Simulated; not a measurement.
# Si2C3: from a guess to a relaxed structure, part 3 of 3

Aim: relax a trial structure of Si2C3 and see where it ends.

DFT PBE, scalar-relativistic, plane waves, PAW. Earlier steps stand in the parts before.

## Step 6: Relaxation on the finer mesh

The end of the coarse run is made exact in the group found at a tolerance of 0.06 Å and reduced to its primitive cell.

Contents of input.yaml:

```yaml
crystal:
  lattice:
    - [3.9074929194, 0.0, 0.0]
    - [-1.9537464597, 3.3839881333, 0.0]
    - [0.0, 0.0, 3.8888178421]
  atoms:
    - { symbol: Si, position: [0.3333333333, 0.6666666667, 0.5] }
    - { symbol: Si, position: [0.6666666667, 0.3333333333, 0.5] }
    - { symbol: C, position: [0.5, 0.0, 0.0] }
    - { symbol: C, position: [0.0, 0.5, 0.0] }
    - { symbol: C, position: [0.5, 0.5, 0.0] }
basis:
  ecutwfc: 420
kpoints:
  mp_grid: { grid: [12, 12, 10] }
hamiltonian:
  xc: pbe
scf:
  occupations: { method: gaussian, width: 0.1 }
output:
  forces: true
  stress: true
  eigenvalues: true
relax:
  adjacent_minimum: "off"
  f_tol: 0.01
  max_steps: 80
  cell: { stress_tol: 0.05 }
```

The run is started by

```console
> dft run input.yaml --threads 1 --pin off --max-ram 2560MiB --backend cpu --events-out ev --progress --plain --runs-dir out
```

The program printed:

```text
Warning: RAYON_NUM_THREADS=1 ignored (pool sized by the plan → 1); use --threads N
Engine: dft, x86_64-unknown-linux-gnu
Pseudopotentials: kind: paw
Pseudopotential: Si, paw, valence charge 4, recommended cutoff 420 eV (normal), Si.paw
Pseudopotential: C, paw, valence charge 4, recommended cutoff 420 eV (normal), C.paw
Functional definition: PBE
  parameter kappa = 0.804
  parameter beta = 0.06672455060314922
  exchange = pbe_x(kappa = kappa, mu = beta*pi^2/3)
  correlation = pbe_c(beta = beta)
Crystal: 5 atoms, lattice volume = 51.421 Å³
Basis set: ecut = 420 eV, 1057 PW (Γ), exchange–correlation on 54×54×54 points (8 copies of the dense FFT grid, shifted against one another)
Bands: 15, of which v1, the nominal top of the filled ones, is band 10 counted from 1 (9 counted from 0)
Symmetry: 24 space group operations
Space group: P6/mmm (ITA 191), of the structure as read, at distance tolerance 3.7e-5 Å
k-points: 114 of 1440
Non-local potential: Si, projectors of the file, l = 0: 2, l = 1: 2, l = 2: 2
Non-local potential: C, projectors of the file, l = 0: 2, l = 1: 2, l = 2: 1
PAW form: soft (Blöchl's): semilocal exchange-correlation on the pseudo side does not see the compensation charge
PAW one-centre angular grid: Si, 110 points (default); XC on 64 Gauss nodes
PAW one-centre angular grid: C, 110 points (default); XC on 64 Gauss nodes
Initial density: superposition of atomic densities (neutral atoms: chi_scale 0, normalization atom), corrected by the library's trained network
Initial wavefunctions: pseudopotential atomic-orbital guess
Functional: x = pbe(κ = 0.804, μ = 0.2195149727645171), c = pbe(β = 0.06672455060314922)
SCF iter   1: F=—  HF=-2013.125665 eV  |F-HF|=—  |Δ(HF+E_count)|=         —  Δρ=4.66e-3  dr2=1.20e-2  ethr=1.77e-3  ⟨swp⟩=6.2  Hψ=10970  notcnv=0
preconditioner: auto → none  [metal: Δε(μ)=0.017 eV  Ē_g=9.992 eV  σ=0.100 eV  W_gap=0.10  n_scr=8 (ndim 8)  ℏωp=23.2 eV  f_vac=0.000  D(μ)=1.88/eV (n_scr^D=20)  sad-step TF]
SCF iter   2: F=—  HF=-2013.125052 eV  |F-HF|=—  |Δ(HF+E_count)|=   6.13e-4  Δρ=2.69e-3  dr2=5.24e-3  ethr=5.99e-5  ⟨swp⟩=1.6  Hψ=3008  notcnv=0
SCF iter   3: F=—  HF=-2013.125151 eV  |F-HF|=—  |Δ(HF+E_count)|=   9.87e-5  Δρ=3.99e-4  dr2=1.39e-4  ethr=2.62e-5  ⟨swp⟩=2.3  Hψ=2757  notcnv=0
SCF iter   4: F=—  HF=-2013.125185 eV  |F-HF|=—  |Δ(HF+E_count)|=   3.40e-5  Δρ=1.01e-4  dr2=8.25e-6  ethr=6.95e-7  ⟨swp⟩=2.1  Hψ=2744  notcnv=0
SCF iter   5: F=—  HF=-2013.125227 eV  |F-HF|=—  |Δ(HF+E_count)|=   4.24e-5  Δρ=2.76e-5  dr2=2.20e-7  ethr=4.13e-8  ⟨swp⟩=2.4  Hψ=2654  notcnv=0
SCF iter   6: F=-2013.125227 eV  HF=-2013.125227 eV  |F-HF|=1.38e-8  |Δ(HF+E_count)|=   6.57e-8  Δρ=7.28e-6  dr2=2.91e-8  ethr=5.00e-10  ⟨swp⟩=7.3  Hψ=8324  notcnv=0
SCF 1 converged in 6 iterations: F = -2013.125227 eV  dr2 = 2.91e-8
relax step   1: F+E_penalty+E_count = -2013.12522722 eV  Δ(F+E_penalty+E_count) = +0.000e0 eV  max|allowed force component| = 9.992e-17 eV/Å  Δτ_max = 0.0000 Å  P = -0.774 GPa  Ω = 51.421 Å³  (6 SCF iters, dr2 threshold 1.00e-7 eV, accepted)
Crystal: 5 atoms, lattice volume = 51.251 Å³
Basis set: ecut = 420 eV, 1033 PW (Γ), exchange–correlation on 54×54×54 points (8 copies of the dense FFT grid, shifted against one another)
Initial density: handed on by an earlier stage of this run
Initial wavefunctions: those handed on with the density
iter 1 solved again at ethr=1.57e-5 eV; its pass at ethr=3.10e-3 eV (dr2=3.14e-3 eV) is discarded
SCF iter   1: F=—  HF=-2013.140919 eV  |F-HF|=—  |Δ(HF+E_count)|=         —  Δρ=1.83e-3  dr2=3.11e-3  ethr=1.57e-5  ⟨swp⟩=2.5  Hψ=12242  notcnv=0
preconditioner: auto → none  [metal: Δε(μ)=0.013 eV  Ē_g=10.013 eV  σ=0.100 eV  W_gap=0.07  n_scr=8 (ndim 8)  ℏωp=23.2 eV  f_vac=0.000  D(μ)=1.96/eV (n_scr^D=20)]
SCF iter   2: F=—  HF=-2013.140172 eV  |F-HF|=—  |Δ(HF+E_count)|=   7.48e-4  Δρ=5.86e-4  dr2=1.81e-4  ethr=1.55e-5  ⟨swp⟩=1.8  Hψ=2275  notcnv=0
SCF iter   3: F=—  HF=-2013.140183 eV  |F-HF|=—  |Δ(HF+E_count)|=   1.08e-5  Δρ=1.24e-4  dr2=5.43e-6  ethr=9.07e-7  ⟨swp⟩=2.3  Hψ=2581  notcnv=0
iter 4 did not close the SCF: its close was put off for the readings that it lacked (scf_convergence_deferred on its scf_iter line)
SCF iter   4: F=-2013.140184 eV  HF=-2013.140184 eV  |F-HF|=5.74e-8  |Δ(HF+E_count)|=   1.44e-6  Δρ=1.23e-5  dr2=5.57e-8  ethr=2.71e-8  ⟨swp⟩=2.5  Hψ=2856  notcnv=0
iter 5 did not close the SCF: its close was put off for the readings that it lacked (scf_convergence_deferred on its scf_iter line)
SCF iter   5: F=-2013.140184 eV  HF=-2013.140184 eV  |F-HF|=1.11e-10  |Δ(HF+E_count)|=   7.11e-8  Δρ=1.64e-6  dr2=1.11e-9  ethr=2.78e-10  ⟨swp⟩=2.0  Hψ=2816  notcnv=0
SCF iter   6: F=-2013.140184 eV  HF=-2013.140184 eV  |F-HF|=9.78e-12  |Δ(HF+E_count)|=  2.02e-10  Δρ=2.38e-7  dr2=2.37e-11  ethr=5.57e-12  ⟨swp⟩=1.2  Hψ=5173  notcnv=0
SCF 2 converged in 6 iterations: F = -2013.140184 eV  dr2 = 2.37e-11
relax step   2: F+E_penalty+E_count = -2013.14018407 eV  Δ(F+E_penalty+E_count) = -1.496e-2 eV  max|allowed force component| = 1.323e-16 eV/Å  Δτ_max = 0.0000 Å  P = -0.202 GPa  Ω = 51.251 Å³  energy of the carried Pulay correction = +1.841e-4 eV  (6 SCF iters, dr2 threshold 5.00e-7 eV, accepted)
Crystal: 5 atoms, lattice volume = 51.176 Å³
Basis set: ecut = 420 eV, 1021 PW (Γ), exchange–correlation on 54×54×54 points (8 copies of the dense FFT grid, shifted against one another)
iter 1 solved again at ethr=1.71e-5 eV; its pass at ethr=3.10e-3 eV (dr2=3.42e-3 eV) is discarded
SCF iter   1: F=—  HF=-2013.160148 eV  |F-HF|=—  |Δ(HF+E_count)|=         —  Δρ=1.95e-3  dr2=3.37e-3  ethr=1.71e-5  ⟨swp⟩=2.3  Hψ=12293  notcnv=0
preconditioner: auto → none  [metal: Δε(μ)=0.018 eV  Ē_g=10.018 eV  σ=0.100 eV  W_gap=0.10  n_scr=8 (ndim 8)  ℏωp=23.2 eV  f_vac=0.000  D(μ)=1.99/eV (n_scr^D=20)]
SCF iter   2: F=—  HF=-2013.159335 eV  |F-HF|=—  |Δ(HF+E_count)|=   8.13e-4  Δρ=6.38e-4  dr2=1.89e-4  ethr=1.68e-5  ⟨swp⟩=1.8  Hψ=2237  notcnv=0
SCF iter   3: F=—  HF=-2013.159344 eV  |F-HF|=—  |Δ(HF+E_count)|=   8.72e-6  Δρ=1.39e-4  dr2=5.89e-6  ethr=9.46e-7  ⟨swp⟩=2.2  Hψ=2545  notcnv=0
iter 4 did not close the SCF: its close was put off for the readings that it lacked (scf_convergence_deferred on its scf_iter line)
SCF iter   4: F=-2013.159345 eV  HF=-2013.159345 eV  |F-HF|=4.08e-8  |Δ(HF+E_count)|=   7.86e-7  Δρ=1.39e-5  dr2=5.68e-8  ethr=2.95e-8  ⟨swp⟩=2.5  Hψ=2871  notcnv=0
iter 5 did not close the SCF: its close was put off for the readings that it lacked (scf_convergence_deferred on its scf_iter line)
SCF iter   5: F=-2013.159345 eV  HF=-2013.159345 eV  |F-HF|=3.09e-11  |Δ(HF+E_count)|=   4.97e-8  Δρ=1.77e-6  dr2=1.31e-9  ethr=2.84e-10  ⟨swp⟩=2.1  Hψ=2753  notcnv=0
SCF iter   6: F=-2013.159345 eV  HF=-2013.159345 eV  |F-HF|=3.55e-11  |Δ(HF+E_count)|=  3.20e-10  Δρ=2.92e-7  dr2=3.54e-11  ethr=6.55e-12  ⟨swp⟩=1.4  Hψ=5217  notcnv=0
SCF 3 converged in 6 iterations: F = -2013.159345 eV  dr2 = 3.54e-11
relax step   3: F+E_penalty+E_count = -2013.15934489 eV  Δ(F+E_penalty+E_count) = -1.916e-2 eV  max|allowed force component| = 3.146e-17 eV/Å  Δτ_max = 0.0000 Å  P = +0.119 GPa  Ω = 51.176 Å³  energy of the carried Pulay correction = +2.184e-4 eV  (6 SCF iters, dr2 threshold 5.00e-7 eV, accepted)
[... from here on, the SCF cycles and remarks between the steps are left out ...]
relax step   4: F+E_penalty+E_count = -2013.21661190 eV  Δ(F+E_penalty+E_count) = -5.727e-2 eV  max|allowed force component| = 6.291e-17 eV/Å  Δτ_max = 0.0000 Å  P = +4.230 GPa  Ω = 50.650 Å³  energy of the carried Pulay correction = +4.913e-4 eV  (6 SCF iters, dr2 threshold 5.00e-7 eV, accepted)
relax step   5: F+E_penalty+E_count = -2013.23624137 eV  Δ(F+E_penalty+E_count) = -1.963e-2 eV  max|allowed force component| = 4.626e-17 eV/Å  Δτ_max = 0.0000 Å  P = -1.502 GPa  Ω = 52.361 Å³  energy of the carried Pulay correction = -1.861e-3 eV  (6 SCF iters, dr2 threshold 5.00e-7 eV, accepted)
relax step   6: F+E_penalty+E_count = -2013.24125708 eV  Δ(F+E_penalty+E_count) = -5.016e-3 eV  max|allowed force component| = 1.203e-16 eV/Å  Δτ_max = 0.0000 Å  P = -0.201 GPa  Ω = 51.998 Å³  energy of the carried Pulay correction = -1.401e-3 eV  (6 SCF iters, dr2 threshold 5.00e-7 eV, accepted)
relax step   7: F+E_penalty+E_count = -2013.24165788 eV  Δ(F+E_penalty+E_count) = -4.008e-4 eV  max|allowed force component| = 7.957e-17 eV/Å  Δτ_max = 0.0000 Å  P = +0.154 GPa  Ω = 51.834 Å³  energy of the carried Pulay correction = -1.145e-3 eV  (6 SCF iters, dr2 threshold 5.00e-7 eV, accepted)
relax step   8: F+E_penalty+E_count = -2013.24159902 eV  Δ(F+E_penalty+E_count) = +5.886e-5 eV  max|allowed force component| = 3.701e-17 eV/Å  Δτ_max = 0.0000 Å  P = -0.002 GPa  Ω = 51.899 Å³  energy of the carried Pulay correction = -1.243e-3 eV  (6 SCF iters, dr2 threshold 1.61e-7 eV, accepted)
relax step   9: F+E_penalty+E_count = -2013.24542046 eV  Δ(F+E_penalty+E_count) = -3.821e-3 eV  max|allowed force component| = 1.110e-17 eV/Å  Δτ_max = 0.0000 Å  P = +0.112 GPa  Ω = 51.899 Å³  stress off target by 3.21e-1 GPa  SCF on the basis re-selected at this cell (its energy is not comparable with the rows above)  (6 SCF iters)
relax step  10: F+E_penalty+E_count = -2013.24537018 eV  Δ(F+E_penalty+E_count) = +5.028e-5 eV  max|allowed force component| = 7.401e-17 eV/Å  Δτ_max = 0.0000 Å  P = +0.006 GPa  Ω = 51.953 Å³  energy of the carried Pulay correction = -1.032e-4 eV  (6 SCF iters, dr2 threshold 2.58e-7 eV, accepted)
iter 1 solved again at ethr=4.05e-7 eV; its pass at ethr=3.10e-3 eV (dr2=8.11e-5 eV) is discarded
SCF iter   1: F=—  HF=-2013.245420 eV  |F-HF|=—  |Δ(HF+E_count)|=         —  Δρ=6.00e-6  dr2=3.15e-9  ethr=4.05e-7  ⟨swp⟩=3.1  Hψ=15323  notcnv=0
eigensolver tolerance schedule: the retry pair's looser diagonalisation over-reported the residual by 25725.34 of it (diagonalisation noise at an unbounded share of the residual, at the tolerance the schedule requests for it); recorded, not acted on — ethr = c·dr2/N_el stays at c = 1.0e-1
preconditioner: auto → none  [metal: Δε(μ)=0.053 eV  Ē_g=9.938 eV  σ=0.100 eV  W_gap=0.29  n_scr=8 (ndim 8)  ℏωp=23.0 eV  f_vac=0.000  D(μ)=1.18/eV (n_scr^D=8)]
SCF iter   2: F=—  HF=-2013.245489 eV  |F-HF|=—  |Δ(HF+E_count)|=   6.89e-5  Δρ=3.00e-6  dr2=7.31e-10  ethr=1.58e-11  ⟨swp⟩=3.3  Hψ=4088  notcnv=0
SCF iter   3: F=—  HF=-2013.245489 eV  |F-HF|=—  |Δ(HF+E_count)|=   1.87e-9  Δρ=1.13e-6  dr2=8.27e-11  ethr=3.65e-12  ⟨swp⟩=2.2  Hψ=2869  notcnv=0
iter 4 did not close the SCF: its close was put off for the readings that it lacked (scf_convergence_deferred on its scf_iter line)
SCF iter   4: F=-2013.245489 eV  HF=-2013.245489 eV  |F-HF|=2.96e-12  |Δ(HF+E_count)|=  3.50e-10  Δρ=8.92e-8  dr2=8.05e-13  ethr=1.00e-12  ⟨swp⟩=2.0  Hψ=2851  notcnv=0
iter 5 did not close the SCF: its close was put off for the readings that it lacked (scf_convergence_deferred on its scf_iter line)
SCF iter   5: F=-2013.245489 eV  HF=-2013.245489 eV  |F-HF|=2.27e-13  |Δ(HF+E_count)|=  2.05e-12  Δρ=1.48e-8  dr2=6.08e-14  ethr=1.00e-12  ⟨swp⟩=1.0  Hψ=1710  notcnv=0
iter 6 did not close the SCF: its close was put off for the readings that it lacked (scf_convergence_deferred on its scf_iter line)
SCF iter   6: F=-2013.245489 eV  HF=-2013.245489 eV  |F-HF|=4.55e-13  |Δ(HF+E_count)|=  6.82e-13  Δρ=5.81e-9  dr2=6.38e-15  ethr=1.00e-12  ⟨swp⟩=1.0  Hψ=1710  notcnv=0
iter 7 did not close the SCF: its close was put off for the readings that it lacked (scf_convergence_deferred on its scf_iter line)
SCF iter   7: F=-2013.245489 eV  HF=-2013.245489 eV  |F-HF|=0.00e0  |Δ(HF+E_count)|=    0.00e0  Δρ=1.84e-9  dr2=1.35e-15  ethr=1.00e-12  ⟨swp⟩=1.0  Hψ=1710  notcnv=0
SCF iter   8: F=-2013.245489 eV  HF=-2013.245489 eV  |F-HF|=4.55e-13  |Δ(HF+E_count)|=    0.00e0  Δρ=9.10e-10  dr2=1.74e-16  ethr=1.00e-12  ⟨swp⟩=1.5  Hψ=4134  notcnv=0
SCF 11 converged in 8 iterations: F = -2013.245489 eV  dr2 = 1.74e-16
relax step  11: F+E_penalty+E_count = -2013.24548905 eV  Δ(F+E_penalty+E_count) = -1.189e-4 eV  max|allowed force component| = 6.846e-17 eV/Å  Δτ_max = 0.0000 Å  P = +0.007 GPa  Ω = 51.953 Å³  stress off target by 1.22e-2 GPa  SCF on the basis re-selected at this cell (its energy is not comparable with the rows above)  (8 SCF iters)
basis re-selected at this cell: Δ(F+E_penalty+E_count) = -1.189e-4 eV, ΔP = +0.001 GPa vs the last step (what re-selecting the basis moved, of the pressure what is left beyond the Pulay correction that the steps carried, after the strain that the cell walked since its last selection, with what the two solves' SCF thresholds leave and, on support functions, any second-order correction that the steps lacked; it is no measure of the basis error at this ecutwfc). This SCF's stress stands 1.22e-2 GPa from its target on what of the cell is left free (relax.cell.stress_tol is 5.00e-2 GPa) and its largest allowed force component is 6.85e-17 eV/Å (relax.f_tol is 1.00e-2 eV/Å): within both
SCF converged after 8 iterations
Free energy (F): -2013.245489 eV
Harris-Foulkes:  -2013.245489 eV  (|F-HF|=4.55e-13)
Internal energy: -2013.239586 eV  (E = F + TS)
E sigma→0 (E₀):  -2013.242538 eV
Entropy (-TS):   -0.005903 eV (-1.181 meV/atom)
Fermi energy:    10.046895 eV
--- Per-component energies (eV) ---
  E_band       = 59.074353
  E_kinetic    = 334.301442
  E_local      = -309.973200  (includes V_loc(G=0)·N_el)
  E_nonlocal   = 132.944756
  E_hartree    = 96.159322
  E_xc         = -253.554656
  E_vxc        = -270.990737  (∫ρ·V_xc dr)
  E_paw        = -1318.872067  (= ΣΔE_a)
  E_vpaw       = -19.526575  (= ΣTr[D̂ρ^β])
  E_aug_tail   = 0.000024  (compensation charges beyond the density's cutoff)
  E_ewald      = -694.245207
  E_smearing   = -0.005903  (= −TS)
  E_closure    = -0.000000  (closes the sum)
  Σ components = -2013.245489   (vs F -2013.245489, Δ=0.00e0)
--- Forces (eV/Å), atoms counted from 1 ---
  atom   1  Si     0.00000000    -0.00000000     0.00000000
  atom   2  Si     0.00000000     0.00000000     0.00000000
  atom   3  C     -0.00000000     0.00000000     0.00000000
  atom   4  C     -0.00000000    -0.00000000     0.00000000
  atom   5  C      0.00000000     0.00000000     0.00000000
  max |Σ_I F_I| component: 3.70e-17 eV/Å
--- Stress (GPa, compression-positive) ---
        0.005009       0.000000       0.000000
        0.000000       0.005009       0.000000
        0.000000       0.000000       0.012189
  P = ⅓ Tr σ = 0.0074 GPa (0.074 kbar)
--- Band table (eV; the first three rows and the last of 114) ---
  k-point 0: bands = ["-7.4953", "0.6576", "0.8175", "1.2645", "3.1069", "3.1069", "5.6014", "5.6014", "9.6893", "9.6893", "10.0582", "10.0582", "13.4053", "13.4076", "13.4076"]
  k-point 1: bands = ["-7.4335", "-0.4636", "0.8376", "2.5305", "3.1661", "3.1661", "5.6314", "5.6314", "8.6972", "8.6972", "11.1317", "11.1317", "12.4769", "13.2084", "13.2084"]
  k-point 2: bands = ["-7.2554", "-1.6734", "0.8915", "3.3397", "3.3397", "4.1750", "5.7136", "5.7136", "7.6538", "7.6538", "11.4952", "12.4002", "12.4002", "12.7380", "12.7380"]
  k-point 113: bands = ["-4.0089", "-4.0089", "-0.5035", "-0.5035", "0.7613", "3.3198", "7.9498", "7.9498", "11.0550", "11.1566", "11.1566", "12.4804", "14.1562", "14.1562", "15.2643"]
--- Relaxed structure (9 steps of the walk, 9 accepted, 2 SCFs on fresh bases) ---
  F+E_penalty+E_count = -2013.24548905 eV   max|allowed force component| = 6.846e-17 eV/Å   (the final SCF, on the basis selected at the relaxed cell)
  cell:  # Å, volume = 51.9532 Å³
    - [3.8187109665422394, 9.106880864503585e-34, 0.0]
    - [-1.9093554832711197, 3.307100706735807, 0.0]
    - [0.0, 0.0, 4.113844979574546]
  atoms:
    - { symbol: Si, position: [0.33333333333333337, 0.6666666666666669, 0.5] }
    - { symbol: Si, position: [0.6666666666666667, 0.3333333333333333, 0.5] }
    - { symbol: C, position: [0.5, -2.561086034684299e-35, 0.0] }
    - { symbol: C, position: [0.0, 0.5, 0.0] }
    - { symbol: C, position: [0.5, 0.5, 0.0] }
```

It took 1.8 min on 1 thread of AMD EPYC (Zen 3), shared host; peak memory 0.4 GiB.

The steps of the relaxation:

```csv
step,E - E(step 1) (eV/cell),largest force component (eV/Å),pressure (GPa),volume (Å³)
1,0.0000,0.0000,-0.77,51.42
2,-0.0150,0.0000,-0.20,51.25
3,-0.0341,0.0000,0.12,51.18
4,-0.0914,0.0000,4.23,50.65
5,-0.1110,0.0000,-1.50,52.36
6,-0.1160,0.0000,-0.20,52.00
7,-0.1164,0.0000,0.15,51.83
8,-0.1164,0.0000,0.00,51.90
9,-0.1202,0.0000,0.11,51.90
10,-0.1201,0.0000,0.01,51.95
11,-0.1203,0.0000,0.01,51.95
```

Step 1 is the start. Steps 9, 11 each repeat the geometry before them on a plane-wave basis chosen anew, so the energy can jump there without any move.

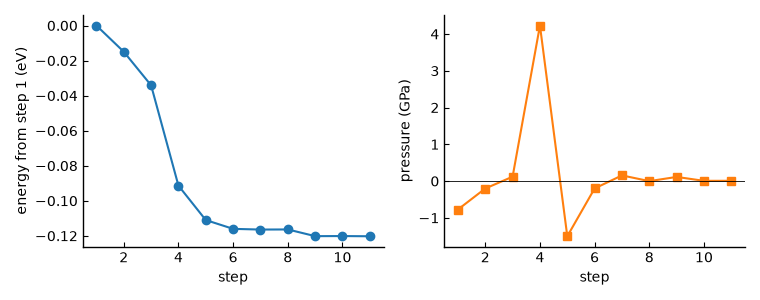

Energy and pressure along the relaxation.

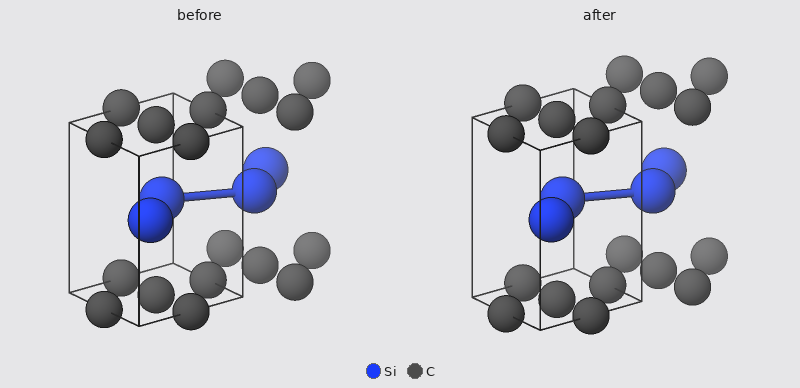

The structure before (left) and after (right) the relaxation, drawn at the same scale.

|  | before | after | change |
| --- | --- | --- | --- |
| a (Å) | 3.907 | 3.819 | -2.3 % |
| b (Å) | 3.907 | 3.819 | -2.3 % |
| c (Å) | 3.889 | 4.114 | +5.8 % |
| volume (Å³/atom) | 10.28 | 10.39 | +1.0 % |
| shortest distance (Å) | 1.954 | 1.909 | -2.3 % |
| space group (0.01 Å) | P6/mmm | P6/mmm | same |

Forces and stress were held to the start's 24 operations: a distortion of lower symmetry was not tested.

## Step 7: Summary of results

What follows sums up all 3 parts. Changes of volume or cell count from the first structure of part 1.

```
                              quantity                                                                       value
symmetry at the end (tolerance 0.05 Å)                                                space group P6/mmm (No. 191)
                     conventional cell  a = 3.819 Å, b = 3.819 Å, c = 4.114 Å, α = 90.00°, β = 90.00°, γ = 120.00°
                                volume                                                               10.39 Å³/atom
              energy over the elements                                                               +2.24 eV/atom
                       gap on the mesh                                                                none (metal)
```

**Reading.** The space group P6/mmm (No. 191) is kept, and the volume per atom shrinks by 36.4 % from the first guess. The formation energy is positive, so the separate elements lie lower. No finished test with a distortion of lower symmetry is shown, so the end may be a saddle point. Other magnetic orders were not searched.
